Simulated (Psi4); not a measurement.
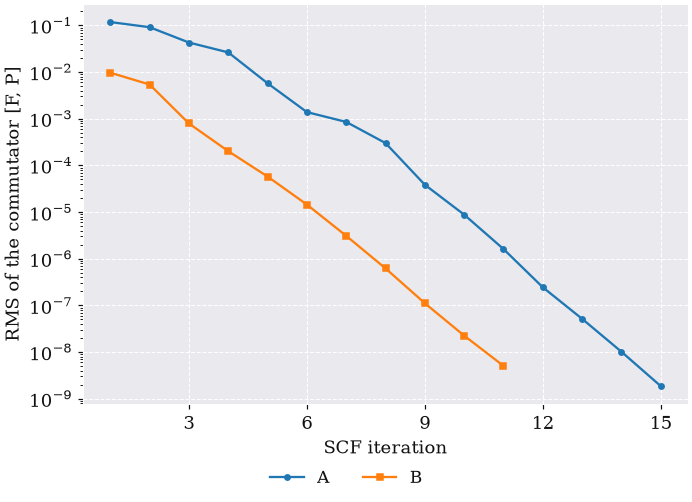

Two SCF runs that differ in one setting.
The run: BH3OS (SMILES OBS), by RHF AQCC, 3-21G in Psi4 1.11.

A: guess set to core
B: usual settings

Q: How did each SCF end?

A: Run B converged in 11 iterations. Run A converged in 15 iterations. A core-Hamiltonian guess ignores the electrons' repulsion and starts much further from the solution. Both end at the same energy within 1 meV.
